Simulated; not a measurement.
**C6H8O2: geometry at several levels**

Wanted for C6H8O2: geometry at several levels.

Computed with an electronic-structure code (the levels named in each step, unless a step's input says otherwise).

## Step 1: The structure to begin with

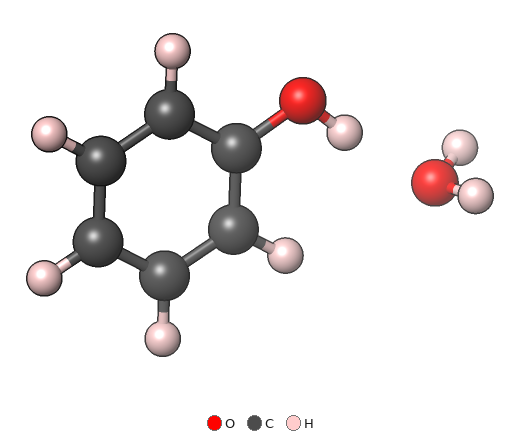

Start, viewed from a chosen angle; oxygen red, carbon dark grey, hydrogen pink.

As a file:

```xyz
16

O    -1.9185    2.4826   -1.7689
O    -0.1024    1.7349    0.2525
C     0.1683    0.4078    0.2965
C     1.1074   -0.0504    1.2170
C     1.4068   -1.3967    1.2853
C     0.7799   -2.3003    0.4428
C    -0.1543   -1.8461   -0.4717
C    -0.4620   -0.5003   -0.5483
H    -1.4489    2.8657   -2.5137
H    -2.5159    3.1526   -1.4284
H    -0.7696    1.9071   -0.4383
H     1.5873    0.6643    1.8674
H     2.1366   -1.7438    2.0022
H     1.0179   -3.3519    0.4992
H    -0.6496   -2.5440   -1.1314
H    -1.1936   -0.1416   -1.2595
```

## Step 2: A rough first relaxation, PBE-D4/def2-SVP

Input file input.yaml:

```yaml
crystal:
  periodic: [false, false, false]
  atoms:
    - { symbol: O, position_ang: [-1.91855, 2.48258, -1.76888] }
    - { symbol: O, position_ang: [-0.10236, 1.73492, 0.25248] }
    - { symbol: C, position_ang: [0.16826, 0.40784, 0.29646] }
    - { symbol: C, position_ang: [1.10741, -0.05037, 1.21705] }
    - { symbol: C, position_ang: [1.40683, -1.3967, 1.28532] }
    - { symbol: C, position_ang: [0.77994, -2.3003, 0.44279] }
    - { symbol: C, position_ang: [-0.15435, -1.84614, -0.47172] }
    - { symbol: C, position_ang: [-0.46197, -0.50028, -0.54829] }
    - { symbol: H, position_ang: [-1.44895, 2.86572, -2.51366] }
    - { symbol: H, position_ang: [-2.51589, 3.15258, -1.42835] }
    - { symbol: H, position_ang: [-0.76965, 1.90712, -0.43834] }
    - { symbol: H, position_ang: [1.58728, 0.66425, 1.86738] }
    - { symbol: H, position_ang: [2.13657, -1.74378, 2.00224] }
    - { symbol: H, position_ang: [1.01794, -3.35194, 0.49924] }
    - { symbol: H, position_ang: [-0.64957, -2.544, -1.13144] }
    - { symbol: H, position_ang: [-1.19357, -0.14163, -1.25954] }
basis:
  gaussian: { orbitals: def2-SVP }
hamiltonian:
  xc: pbe
  dispersion: d4
relax:
  f_tol: 0.03
  max_steps: 200
```

The run is started by

```sh
$ dft run input.yaml --threads 4 --pin off --max-ram 10240MiB --backend cpu --events-out ev --progress --plain --runs-dir out
```

The log of the run:

```text
Warning: RAYON_NUM_THREADS=4 ignored (pool sized by the plan → 4); use --threads N
The last accepted step is kept in <dir> (removed where the run ends without a failure and the disk answers)
Engine: dft, aarch64-unknown-linux-gnu
Functional definition: PBE
  parameter kappa = 0.804
  parameter beta = 0.06672455060314922
  exchange = pbe_x(kappa = kappa, mu = beta*pi^2/3)
  correlation = pbe_c(beta = beta)
1698 factors; their error is unknown
mean field evaluation 1: about -10410.8780 eV, gradient 8.2e1 eV
mean field evaluation 2: about -10393.4602 eV, gradient 1.2e2 eV
mean field evaluation 4: about -10426.1510 eV, gradient 9.3e0 eV
mean field evaluation 8: about -10426.3647 eV, gradient 2.3e-1 eV
mean field evaluation 16: about -10426.2748 eV, gradient 6.7e-4 eV
mean field -10426.27483606 eV, -383.1585330424 hartree, gradient 6.5e-5 eV, S^2 0.000000; 0 other end points of the search recorded, 0 dependent functions left out
the calculation of the forces begins
reference -10426.27487256 eV, -383.1585343838 hartree; 30, 30 occupied and 122, 122 virtual orbitals, 1698 factors
relax step   1: F+E_penalty+E_count = -10426.64633461 eV  Δ(F+E_penalty+E_count) = +0.000e0 eV  max|allowed force component| = 1.180e0 eV/Å  Δτ_max = 0.0000 Å  (32 SCF iters, accepted)
these checks for a lower state are left out or cut short: starts, cluster_reference, orbital_swaps, neighbouring_geometries, increment
1698 factors; their error is unknown
mean field -10426.39725366 eV, -383.1630318060 hartree, gradient 1.1e-5 eV, S^2 0.000000; 0 other end points of the search recorded, 0 dependent functions left out
the calculation of the forces begins
reference -10426.39729038 eV, -383.1630331555 hartree; 30, 30 occupied and 122, 122 virtual orbitals, 1698 factors
relax step   2: F+E_penalty+E_count = -10426.76880263 eV  Δ(F+E_penalty+E_count) = -1.225e-1 eV  max|allowed force component| = 3.780e-1 eV/Å  Δτ_max = 0.1190 Å  (32 SCF iters, accepted)
these checks for a lower state are left out or cut short: starts, cluster_reference, orbital_swaps, neighbouring_geometries, increment
1698 factors; their error is unknown
mean field evaluation 32: about -10426.4074 eV, gradient 2.9e-4 eV
mean field -10426.40740579 eV, -383.1634048899 hartree, gradient 1.2e-5 eV, S^2 0.000000; 0 other end points of the search recorded, 0 dependent functions left out
the calculation of the forces begins
reference -10426.40744271 eV, -383.1634062468 hartree; 30, 30 occupied and 122, 122 virtual orbitals, 1698 factors
relax step   3: F+E_penalty+E_count = -10426.77897684 eV  Δ(F+E_penalty+E_count) = -1.017e-2 eV  max|allowed force component| = 3.255e-1 eV/Å  Δτ_max = 0.1226 Å  (33 SCF iters, accepted)
these checks for a lower state are left out or cut short: starts, cluster_reference, orbital_swaps, neighbouring_geometries, increment
1698 factors; their error is unknown
mean field -10426.41254632 eV, -383.1635938009 hartree, gradient 1.3e-5 eV, S^2 0.000000; 0 other end points of the search recorded, 0 dependent functions left out
the calculation of the forces begins
reference -10426.41258306 eV, -383.1635951511 hartree; 30, 30 occupied and 122, 122 virtual orbitals, 1698 factors
relax step   4: F+E_penalty+E_count = -10426.78419340 eV  Δ(F+E_penalty+E_count) = -5.217e-3 eV  max|allowed force component| = 2.148e-2 eV/Å  Δτ_max = 0.0336 Å  (34 SCF iters, accepted)
1698 factors; their error is unknown
mean field evaluation 64: about -10426.4125 eV, gradient 8.3e-5 eV
mean field -10426.41254632 eV, -383.1635938009 hartree, gradient 1.8e-5 eV, S^2 0.000000; 1 other end points of the search recorded, 0 dependent functions left out
the calculation of the forces begins
reference -10426.41258306 eV, -383.1635951511 hartree; 30, 30 occupied and 122, 122 virtual orbitals, 1698 factors
Total energy: -10426.78423014 eV, -383.1772529294 hartree
Atom 0 at    -1.856379     2.363295    -1.762364 Å, force     0.000975    -0.020464     0.019393 eV/Å
Atom 1 at    -0.072205     1.785037     0.247949 Å, force     0.000242    -0.004331    -0.009706 eV/Å
Atom 2 at     0.173285     0.454357     0.283447 Å, force     0.001740     0.001323     0.007435 eV/Å
Atom 3 at     1.119281    -0.025437     1.216281 Å, force     0.001374    -0.002981     0.001386 eV/Å
Atom 4 at     1.404299    -1.394294     1.288284 Å, force    -0.001360     0.001485     0.004461 eV/Å
Atom 5 at     0.757609    -2.310031     0.439985 Å, force    -0.003094    -0.001644     0.001323 eV/Å
Atom 6 at    -0.183429    -1.833152    -0.486409 Å, force     0.001652    -0.003053    -0.001851 eV/Å
Atom 7 at    -0.478337    -0.464846    -0.570939 Å, force    -0.000582     0.005836    -0.001080 eV/Å
Atom 8 at    -1.385437     2.930270    -2.402043 Å, force    -0.021481     0.013036     0.006387 eV/Å
Atom 9 at    -2.582210     2.925531    -1.431239 Å, force     0.019969     0.007878    -0.020967 eV/Å
Atom 10 at    -0.738222     1.970285    -0.464038 Å, force    -0.001981     0.007591    -0.001336 eV/Å
Atom 11 at     1.618278     0.700547     1.875256 Å, force     0.000299    -0.000773    -0.001051 eV/Å
Atom 12 at     2.144599    -1.752385     2.020935 Å, force     0.000856     0.000847     0.000391 eV/Å
Atom 13 at     0.984675    -3.384569     0.502165 Å, force     0.001022    -0.001291    -0.001103 eV/Å
Atom 14 at    -0.700889    -2.536651    -1.157704 Å, force     0.001097     0.001142    -0.002200 eV/Å
Atom 15 at    -1.215548    -0.088088    -1.296824 Å, force    -0.000728    -0.004602    -0.001482 eV/Å
Dipole moment:    -0.490540     0.660963    -0.518362 e Å
```

Wall time 9.3 s (4 threads of Arm Neoverse V2, shared host); peak memory 0.21 GiB.

The steps of the relaxation:

| step | E - E(step 1) (eV) | largest force component (eV/Å) |
| --- | --- | --- |
| 1 | 0.0000 | 1.1802 |
| 2 | -0.1225 | 0.3780 |
| 3 | -0.1326 | 0.3255 |
| 4 | -0.1379 | 0.0215 |

Step 1 is the start.

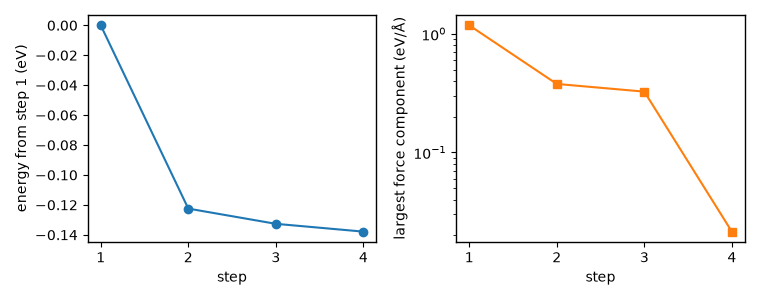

Energy and largest force along the relaxation.

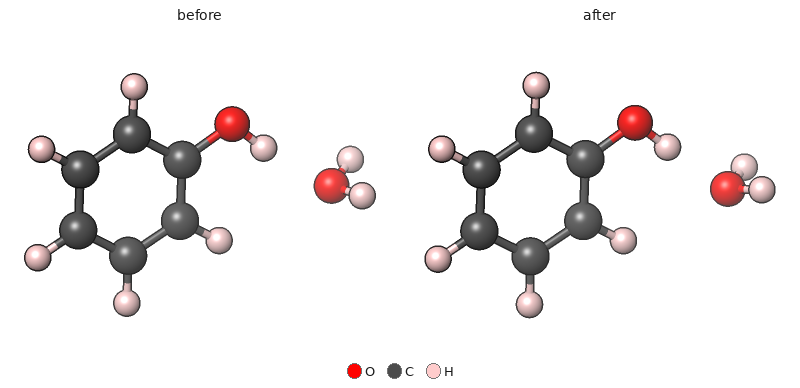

The structure before (left) and after (right) the relaxation, drawn at the same scale.

Before: Bond lengths (14 of 15 bonds, heavy atoms first): O2–C3 1.355 Å, C3–C4 1.393 Å, C4–C5 1.381 Å, C5–C6 1.385 Å, C6–C7 1.384 Å, C3–C8 1.391 Å, C7–C8 1.383 Å, O1–H9 0.960 Å, O1–H10 0.960 Å, O2–H11 0.976 Å, C4–H12 1.079 Å, C5–H13 1.080 Å, C6–H14 1.080 Å, C7–H15 1.081 Å. Angles (14 of 20 angles, heavy atoms first): O2–C3–C4 118.6°, O2–C3–C8 121.9°, C4–C3–C8 119.5°, C3–C4–C5 120.0°, C4–C5–C6 120.5°, C5–C6–C7 119.6°, C6–C7–C8 120.4°, C3–C8–C7 120.1°, C3–O2–H11 109.4°, C3–C4–H12 118.7°, C5–C4–H12 121.3°, C4–C5–H13 119.5°, C6–C5–H13 120.0°, C5–C6–H14 120.2°.

After: Bond lengths (14 of 15 bonds, heavy atoms first): O2–C3 1.354 Å, C3–C4 1.413 Å, C4–C5 1.400 Å, C5–C6 1.406 Å, C6–C7 1.404 Å, C3–C8 1.414 Å, C7–C8 1.402 Å, O1–H9 0.976 Å, O1–H10 0.976 Å, O2–H11 0.992 Å, C4–H12 1.100 Å, C5–H13 1.101 Å, C6–H14 1.100 Å, C7–H15 1.102 Å. Angles (14 of 20 angles, heavy atoms first): O2–C3–C4 118.2°, O2–C3–C8 122.7°, C4–C3–C8 119.1°, C3–C4–C5 120.2°, C4–C5–C6 120.8°, C5–C6–C7 119.0°, C6–C7–C8 120.8°, C3–C8–C7 120.1°, C3–O2–H11 108.9°, C3–C4–H12 118.4°, C5–C4–H12 121.5°, C4–C5–H13 119.3°, C6–C5–H13 119.9°, C5–C6–H14 120.5°.

## Step 3: Relaxation, HF/STO-3G

Input file input.yaml:

```yaml
crystal:
  periodic: [false, false, false]
  atoms:
    - { symbol: O, position_ang: [-1.85637901, 2.36329497, -1.762364] }
    - { symbol: O, position_ang: [-0.07220537, 1.78503747, 0.24794852] }
    - { symbol: C, position_ang: [0.17328542, 0.45435686, 0.28344667] }
    - { symbol: C, position_ang: [1.11928091, -0.0254366, 1.21628122] }
    - { symbol: C, position_ang: [1.40429853, -1.39429364, 1.28828407] }
    - { symbol: C, position_ang: [0.75760909, -2.31003125, 0.43998504] }
    - { symbol: C, position_ang: [-0.18342918, -1.83315206, -0.48640867] }
    - { symbol: C, position_ang: [-0.4783374, -0.4648462, -0.57093923] }
    - { symbol: H, position_ang: [-1.38543676, 2.93027032, -2.40204299] }
    - { symbol: H, position_ang: [-2.58220977, 2.92553056, -1.43123931] }
    - { symbol: H, position_ang: [-0.73822247, 1.97028467, -0.46403844] }
    - { symbol: H, position_ang: [1.61827843, 0.70054715, 1.87525555] }
    - { symbol: H, position_ang: [2.14459945, -1.75238455, 2.0209346] }
    - { symbol: H, position_ang: [0.98467481, -3.38456893, 0.5021648] }
    - { symbol: H, position_ang: [-0.7008887, -2.53665119, -1.15770429] }
    - { symbol: H, position_ang: [-1.21554799, -0.08808757, -1.29682355] }
basis:
  gaussian: { orbitals: STO-3G }
hamiltonian:
  xc: hf
relax:
  f_tol: 0.004
  max_steps: 150
```

The run is started by

```sh
$ dft run input.yaml --threads 4 --pin off --max-ram 10240MiB --backend cpu --events-out ev --progress --plain --runs-dir out
```

The log of the run (excerpt; [...] marks lines left out):

```text
Warning: RAYON_NUM_THREADS=4 ignored (pool sized by the plan → 4); use --threads N
[...]
Functional definition: HF
[...]
747 factors; integrals over basis functions are off by at most 1.0e-5 eV
[...]
mean field -10250.69284330 eV, -376.7060138223 hartree, gradient 1.2e-5 eV, S^2 0.000000; 0 other end points of the search recorded, 0 dependent functions left out
[...]
reference -10250.69284330 eV, -376.7060138223 hartree; 30, 30 occupied and 18, 18 virtual orbitals, 747 factors
[...]
Atom 11 at     1.594166     0.683826     1.840446 Å, force    -0.000350    -0.000043     0.000517 eV/Å
Atom 12 at     2.079996    -1.731902     2.030227 Å, force     0.000027     0.000109     0.000228 eV/Å
Atom 13 at     0.947313    -3.346338     0.537538 Å, force    -0.000523    -0.000203     0.000369 eV/Å
Atom 14 at    -0.671233    -2.529813    -1.141608 Å, force     0.000857    -0.000015    -0.000709 eV/Å
Atom 15 at    -1.156453    -0.121039    -1.331746 Å, force    -0.000195     0.000259     0.000081 eV/Å
Dipole moment:    -0.444827     0.444615    -0.430639 e Å
```

Wall time 5.6 s (4 threads of Arm Neoverse V2, shared host); peak memory 0.11 GiB.

Relaxation path:

| step | E - E(step 1) (eV) | largest force component (eV/Å) |
| --- | --- | --- |
| 1 | 0.0000 | 2.4076 |
| 2 | -0.1573 | 0.4651 |
| 3 | -0.1618 | 0.0843 |
| 4 | -0.1619 | 0.0630 |
| 5 | -0.1624 | 0.0164 |
| 6 | -0.1625 | 0.0112 |
| 7 | -0.1625 | 0.0186 |
| 8 | -0.1625 | 0.0210 |
| 9 | -0.1626 | 0.0178 |
| 10 | -0.1626 | 0.0104 |
| 11 | -0.1626 | 0.0030 |

Step 1 is the start.

Before: Bond lengths (14 of 15 bonds, heavy atoms first): O2–C3 1.354 Å, C3–C4 1.413 Å, C4–C5 1.400 Å, C5–C6 1.406 Å, C6–C7 1.404 Å, C3–C8 1.414 Å, C7–C8 1.402 Å, O1–H9 0.976 Å, O1–H10 0.976 Å, O2–H11 0.992 Å, C4–H12 1.100 Å, C5–H13 1.101 Å, C6–H14 1.100 Å, C7–H15 1.102 Å. Angles (14 of 20 angles, heavy atoms first): O2–C3–C4 118.2°, O2–C3–C8 122.7°, C4–C3–C8 119.1°, C3–C4–C5 120.2°, C4–C5–C6 120.8°, C5–C6–C7 119.0°, C6–C7–C8 120.8°, C3–C8–C7 120.1°, C3–O2–H11 108.9°, C3–C4–H12 118.4°, C5–C4–H12 121.5°, C4–C5–H13 119.3°, C6–C5–H13 119.9°, C5–C6–H14 120.5°.

After: Bond lengths (14 of 15 bonds, heavy atoms first): O2–C3 1.383 Å, C3–C4 1.400 Å, C4–C5 1.381 Å, C5–C6 1.389 Å, C6–C7 1.384 Å, C3–C8 1.396 Å, C7–C8 1.385 Å, O1–H9 0.986 Å, O1–H10 0.986 Å, O2–H11 0.994 Å, C4–H12 1.081 Å, C5–H13 1.083 Å, C6–H14 1.081 Å, C7–H15 1.083 Å. Angles (14 of 20 angles, heavy atoms first): O2–C3–C4 117.7°, O2–C3–C8 123.3°, C4–C3–C8 119.0°, C3–C4–C5 120.2°, C4–C5–C6 120.6°, C5–C6–C7 119.3°, C6–C7–C8 120.7°, C3–C8–C7 120.1°, C3–O2–H11 106.8°, C3–C4–H12 118.8°, C5–C4–H12 121.0°, C4–C5–H13 119.6°, C6–C5–H13 119.8°, C5–C6–H14 120.3°.

## Step 4: Relaxation, HF/6-31G*

input.yaml, as its differences from that of step 3:

```diff
@@ -20,3 +20,3 @@
 basis:
-  gaussian: { orbitals: STO-3G }
+  gaussian: { orbitals: "6-31G*" }
 hamiltonian:
```

The run is started by

```sh
$ dft run input.yaml --threads 4 --pin off --max-ram 10240MiB --backend cpu --events-out ev --progress --plain --runs-dir out
```

The log of the run (excerpt; [...] marks lines left out):

```text
Warning: RAYON_NUM_THREADS=4 ignored (pool sized by the plan → 4); use --threads N
[...]
Functional definition: HF
[...]
1533 factors; integrals over basis functions are off by at most 3.5e-4 eV
[...]
mean field -10383.08442360 eV, -381.5713146599 hartree, gradient 2.7e-5 eV, S^2 0.000000; 0 other end points of the search recorded, 0 dependent functions left out
[...]
reference -10383.08442360 eV, -381.5713146599 hartree; 30, 30 occupied and 106, 106 virtual orbitals, 1533 factors
[...]
Atom 11 at     1.608756     0.649665     1.854369 Å, force    -0.000221     0.000281    -0.000015 eV/Å
Atom 12 at     2.096068    -1.761013     2.050242 Å, force    -0.000552    -0.000146     0.000459 eV/Å
Atom 13 at     0.970169    -3.380778     0.563654 Å, force     0.000141     0.000085    -0.000120 eV/Å
Atom 14 at    -0.642592    -2.559278    -1.113638 Å, force     0.000365     0.000079    -0.000386 eV/Å
Atom 15 at    -1.124348    -0.157221    -1.304424 Å, force     0.000073     0.000020    -0.000138 eV/Å
Dipole moment:    -0.478091     0.467373    -0.464098 e Å
```

Wall time 18 s (4 threads of Arm Neoverse V2, shared host); peak memory 0.38 GiB.

Step by step:

| step | energy from step 1 (eV) | largest force component (eV/Å) |
| --- | --- | --- |
| 1 | 0.0000 | 1.9637 |
| 2 | -0.2288 | 0.6342 |
| 3 | -0.2492 | 0.0974 |
| 4 | -0.2500 | 0.1041 |
| 5 | -0.2503 | 0.0377 |
| 6 | -0.2504 | 0.0096 |
| 7 | -0.2504 | 0.0074 |
| 8 | -0.2505 | 0.0121 |
| 9 | -0.2505 | 0.0193 |
| 10 | -0.2505 | 0.0178 |
| 11 | -0.2506 | 0.0107 |
| 12 | -0.2506 | 0.0049 |
| 13 | -0.2506 | 0.0021 |

Step 1 is the start.

Before: Bond lengths (14 of 15 bonds, heavy atoms first): O2–C3 1.354 Å, C3–C4 1.413 Å, C4–C5 1.400 Å, C5–C6 1.406 Å, C6–C7 1.404 Å, C3–C8 1.414 Å, C7–C8 1.402 Å, O1–H9 0.976 Å, O1–H10 0.976 Å, O2–H11 0.992 Å, C4–H12 1.100 Å, C5–H13 1.101 Å, C6–H14 1.100 Å, C7–H15 1.102 Å. Angles (14 of 20 angles, heavy atoms first): O2–C3–C4 118.2°, O2–C3–C8 122.7°, C4–C3–C8 119.1°, C3–C4–C5 120.2°, C4–C5–C6 120.8°, C5–C6–C7 119.0°, C6–C7–C8 120.8°, C3–C8–C7 120.1°, C3–O2–H11 108.9°, C3–C4–H12 118.4°, C5–C4–H12 121.5°, C4–C5–H13 119.3°, C6–C5–H13 119.9°, C5–C6–H14 120.5°.

After: Bond lengths (14 of 15 bonds, heavy atoms first): O2–C3 1.346 Å, C3–C4 1.390 Å, C4–C5 1.382 Å, C5–C6 1.388 Å, C6–C7 1.384 Å, C3–C8 1.388 Å, C7–C8 1.387 Å, O1–H9 0.948 Å, O1–H10 0.948 Å, O2–H11 0.953 Å, C4–H12 1.074 Å, C5–H13 1.076 Å, C6–H14 1.075 Å, C7–H15 1.076 Å. Angles (14 of 20 angles, heavy atoms first): O2–C3–C4 117.7°, O2–C3–C8 122.5°, C4–C3–C8 119.8°, C3–C4–C5 119.8°, C4–C5–C6 120.8°, C5–C6–C7 119.0°, C6–C7–C8 120.9°, C3–C8–C7 119.7°, C3–O2–H11 111.3°, C3–C4–H12 118.8°, C5–C4–H12 121.4°, C4–C5–H13 119.3°, C6–C5–H13 119.9°, C5–C6–H14 120.5°.

(Part 1 of 3 ends here.)
